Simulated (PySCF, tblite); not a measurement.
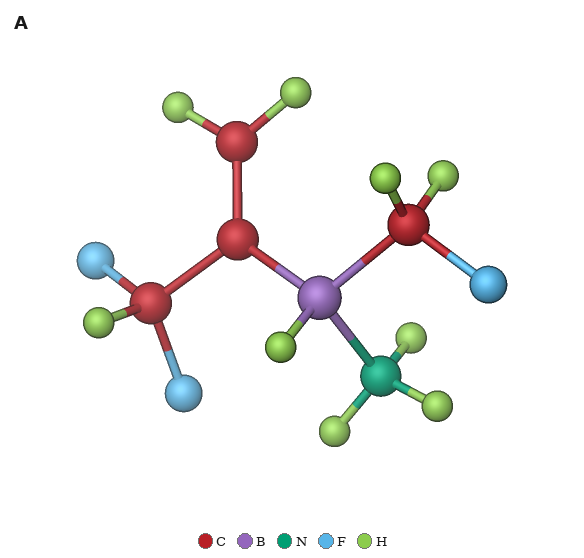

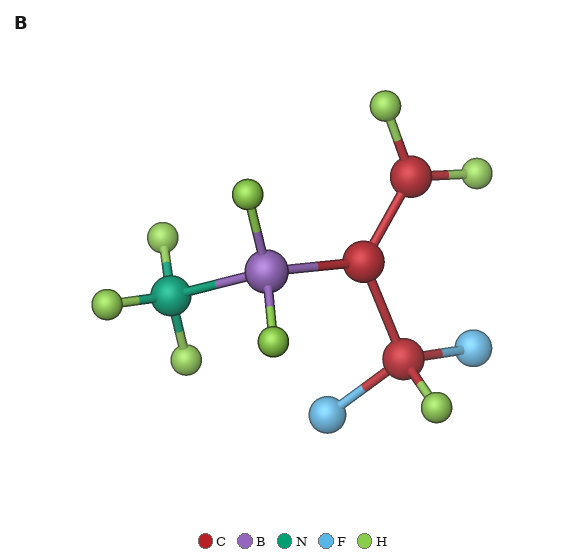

Two related species, optimised with GFN2-xTB; properties computed with PySCF 2.14.0. Both: charge 0, singlet.

Identify both.

Answer. A is C4H9BF3N (C=C([B@@H-]([NH3+])CF)C(F)F), B is C3H8BF2N (C=C([BH2-][NH3+])C(F)F).

Compare them. With PBE0/pcSseg-1: dipole moment (D), HOMO–LUMO gap (eV), HOMO energy (Kohn–Sham orbital) (eV), shielding of N (ppm), Hirshfeld charge of N (e), IAO charge of N (e). With GFN2-xTB: mean N–B length (Å), mean N–H length (Å).

```csv
quantity,A,B
dipole moment (D),2.58,4.26
HOMO–LUMO gap (eV),7.46,7.37
HOMO energy (Kohn–Sham orbital) (eV),−7.65,−7.42
shielding of N (ppm),220.4,221.2
Hirshfeld charge of N (e),−0.09,−0.09
IAO charge of N (e),−0.42,−0.43
mean N–B length (Å),1.633,1.644
mean N–H length (Å),1.017,1.015
```

Each is one conformer, and GFN2-xTB frequency runs at these geometries show minima.

The geometry is semi-empirical. Around B such bond lengths and angles can be off by a tenth of an ångström or more and by several degrees, and values that hang on the shape move with them.

Wall time of the runs with 15 to 18 atoms in the input: PBE0/pcSseg-1 NMR shielding in PySCF (2 runs), 21 to 66 s each. They ran on one thread of Arm Neoverse N1 or Arm Neoverse V1. The hosts were shared with other jobs.
